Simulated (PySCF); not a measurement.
**doublet [C4H8]+ at 6 levels**

Wanted: a comparison of 6 runs (U-wB97X/6-31G*, UB3LYP/6-31G*, UM06-2X/6-31G*, UPBE0/6-31G*, UTPSS/6-31G*, UCCSD(T)/6-31G*) of doublet [C4H8]+. The job is set up through a Python script.

Program for the calculation: PySCF 2.14.0.

1 further run of the same task is left out (set aside as unsound or not needed).

## 1. The molecule

[C4H8]+: 12 atoms, total charge +1, spin state doublet. SMILES of the parent species: `C/C=C\C`. The coordinates come from a GFN2-xTB relaxation. That shape belongs to the parent species and isn't relaxed for this state.

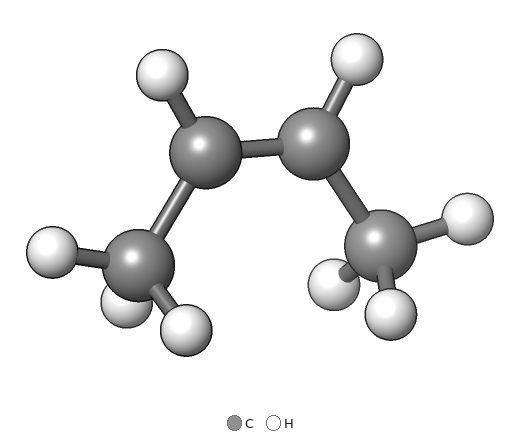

The structure, seen from a chosen angle (carbon grey, hydrogen white).

## 2. A single-point energy at U-wB97X/6-31G(d) (spherical functions) (run 1)

run.py reads:

```python
from pyscf import gto, dft

molecule = gto.M(
    atom='''
C   -1.028220   1.142780  -0.163520
C   -0.545940   0.201640   0.895360
C    0.399620  -0.704650   0.695820
C    1.099800  -0.897610  -0.612710
H   -1.443630   0.589190  -1.006110
H   -1.792860   1.810160   0.223580
H   -0.202910   1.744250  -0.545850
H   -1.010510   0.287130   1.867630
H    0.700350  -1.352840   1.506700
H    0.384060  -1.151260  -1.395170
H    1.600880   0.021850  -0.916850
H    1.839370  -1.690640  -0.548890
''',
    charge=1,
    verbose=4,
    max_memory=1860,
    spin=1,
    basis='6-31g*',
)

myscf = dft.UKS(molecule, xc='wb97x')
myscf.grids.level = 5
myscf.conv_tol = 1e-10
myscf.kernel()
if not myscf.converged:
    myscf = myscf.newton().run(myscf.mo_coeff, myscf.mo_occ)

e_final = myscf.e_tot
print('E = %.10f Eh' % e_final)
```

The run is started by

```
$ OMP_NUM_THREADS=1 python run.py
```

Log:

```text
PySCF version 2.14.0

[... 60 lines left out ...]
WARN: HOMO -0.273140051450076 >= LUMO -0.273140051450074
[... 46 lines left out ...]
converged SCF energy = -156.838860925596  <S^2> = 0.75233211  2S+1 = 2.0023308
E = -156.8388609256 Eh
```

Wall time 37 s (1 thread of Arm Neoverse V2, shared host); peak memory 0.39 GiB.

## 3. The energy at UB3LYP/6-31G(d) (spherical functions) (run 2)

run.py reads:

```python
from pyscf import gto, dft

molecule = gto.M(
    atom='''
C     -1.943054     2.159541    -0.309008
C     -1.031677     0.381044     1.691985
C      0.755172    -1.331596     1.314909
C      2.078321    -1.696237    -1.157854
H     -2.728065     1.113408    -1.901272
H     -3.388014     3.420707     0.422505
H     -0.383444     3.296155    -1.031507
H     -1.909587     0.542597     3.529309
H      1.323470    -2.556497     2.847250
H      0.725768    -2.175566    -2.636489
H      3.025225     0.041291    -1.732595
H      3.475906    -3.194847    -1.037252
''',
    spin=1,
    basis='6-31g*',
    charge=1,
    unit='bohr',
    verbose=3,
    max_memory=1860,
)

myscf = dft.UKS(molecule, xc='b3lyp')
myscf.conv_tol = 1e-10
myscf.grids.level = 5
myscf.kernel()
if not myscf.converged:
    myscf = myscf.newton().run(myscf.mo_coeff, myscf.mo_occ)

e_tot = myscf.e_tot
print('Final energy', e_tot)
```

The run is started by

```
$ OMP_NUM_THREADS=1 python run.py
```

Log:

```text
converged SCF energy = -156.888668501245  <S^2> = 0.75186334  2S+1 = 2.0018625
Final energy -156.888668501245
```

It took 29 s on 1 thread of Arm Neoverse V2, shared host; peak memory 0.39 GiB.

## 4. The energy at UM06-2X/6-31G(d) (spherical functions) (run 3)

run.py reads:

```python
from pyscf import gto, dft

molecule = gto.M(
    atom=[
    ('C', (-1.028220, 1.142780, -0.163520)),
    ('C', (-0.545940, 0.201640, 0.895360)),
    ('C', (0.399620, -0.704650, 0.695820)),
    ('C', (1.099800, -0.897610, -0.612710)),
    ('H', (-1.443630, 0.589190, -1.006110)),
    ('H', (-1.792860, 1.810160, 0.223580)),
    ('H', (-0.202910, 1.744250, -0.545850)),
    ('H', (-1.010510, 0.287130, 1.867630)),
    ('H', (0.700350, -1.352840, 1.506700)),
    ('H', (0.384060, -1.151260, -1.395170)),
    ('H', (1.600880, 0.021850, -0.916850)),
    ('H', (1.839370, -1.690640, -0.548890)),
],
    spin=1,
    max_memory=1860,
    charge=1,
    verbose=3,
    basis='6-31g*',
)

ks = dft.UKS(molecule, xc='m06-2x')
ks.grids.level = 5
ks.conv_tol = 1e-10
ks.kernel()
if not ks.converged:
    ks = ks.newton().run(ks.mo_coeff, ks.mo_occ)

etot = ks.e_tot
print('Final energy', etot)
```

The run is started by

```
$ OMP_NUM_THREADS=1 python run.py
```

Log:

```text
WARN: HOMO -0.280783770030268 >= LUMO -0.280783770030267

converged SCF energy = -156.791388715706  <S^2> = 0.7525446  2S+1 = 2.002543
Final energy -156.79138871570586
```

Run time: 66 s. Hardware: 1 thread of Arm Neoverse V2, shared host; peak memory 0.45 GiB.

Runs 4 to 5 aren't shown in full; the table further down has their settings and results.

## 5. The energy at UCCSD(T)/6-31G(d) (spherical functions) (run 6)

run.py reads:

```python
from pyscf import gto, scf, cc

mol = gto.M(
    atom=[
    ('C', (-1.028220, 1.142780, -0.163520)),
    ('C', (-0.545940, 0.201640, 0.895360)),
    ('C', (0.399620, -0.704650, 0.695820)),
    ('C', (1.099800, -0.897610, -0.612710)),
    ('H', (-1.443630, 0.589190, -1.006110)),
    ('H', (-1.792860, 1.810160, 0.223580)),
    ('H', (-0.202910, 1.744250, -0.545850)),
    ('H', (-1.010510, 0.287130, 1.867630)),
    ('H', (0.700350, -1.352840, 1.506700)),
    ('H', (0.384060, -1.151260, -1.395170)),
    ('H', (1.600880, 0.021850, -0.916850)),
    ('H', (1.839370, -1.690640, -0.548890)),
],
    max_memory=1860,
    spin=1,
    verbose=3,
    basis='6-31g*',
    charge=1,
)

mf = scf.UHF(mol)
mf.conv_tol = 1e-10
mf.kernel()
if not mf.converged:
    mf = mf.newton().run(mf.mo_coeff, mf.mo_occ)

mycc = cc.CCSD(mf, frozen=4)
mycc.kernel()
e_t = mycc.ccsd_t()
etot = mycc.e_tot + e_t
print(f'total energy: {etot:.8f} hartree')
```

The run is started by

```
$ OMP_NUM_THREADS=1 python run.py
```

Log:

```text
converged SCF energy = -155.816949236891  <S^2> = 0.7551683  2S+1 = 2.0051616
E(UCCSD) = -156.3392540657287  E_corr = -0.522304828837457
UCCSD(T) correction = -0.0144987723556803
total energy: -156.35375284 hartree
```

It took 79 s on 1 thread of Arm Neoverse V2, shared host; peak memory 0.97 GiB.

## 6. All runs side by side

| run | level | integration grid | frozen core orbitals | energy (Eh) | HOMO energy (eV) | LUMO energy (eV) | ⟨S²⟩ | wall time |
| --- | --- | --- | --- | --- | --- | --- | --- | --- |
| 1 | U-wB97X/6-31G* (spherical functions) | 5 | – | -156.838861 | -17.16 | -8.97 | 0.752 | 37 s |
| 2 | UB3LYP/6-31G* (spherical functions) | 5 | – | -156.888669 | -14.48 | -11.50 | 0.752 | 29 s |
| 3 | UM06-2X/6-31G* (spherical functions) | 5 | – | -156.791389 | -15.95 | -10.07 | 0.753 | 66 s |
| 4 | UPBE0/6-31G* (spherical functions) | 5 | – | -156.684868 | -14.81 | -11.21 | 0.752 | 29 s |
| 5 | UTPSS/6-31G* (spherical functions) | 5 | – | -156.917017 | -13.59 | -12.11 | 0.753 | 68 s |
| 6 | UCCSD(T)/6-31G* (spherical functions) | – | 4 | -156.353753 | -17.91 | -6.45 | 0.755 | 79 s |

## 7. Summary of results

| quantity | value |
| --- | --- |
| run 6: total energy | -156.35375 Eh |
| run 6: HOMO energy (Hartree–Fock orbitals) (highest over α and β) | -17.91 eV |
| run 6: LUMO energy (Hartree–Fock orbitals) (lowest over α and β) | -6.45 eV |
| run 6: correlation energy (4 core orbitals frozen) | -536.8 mEh |
| run 6: (T) correction | -14.50 mEh |
| run 6: ⟨S²⟩ of the reference determinant | 0.755 |
| run 6: T1 diagnostic | 0.017 |

Totals of different functionals can't be ranked against each other. All runs together took 5.1 min, the longest 79 s.
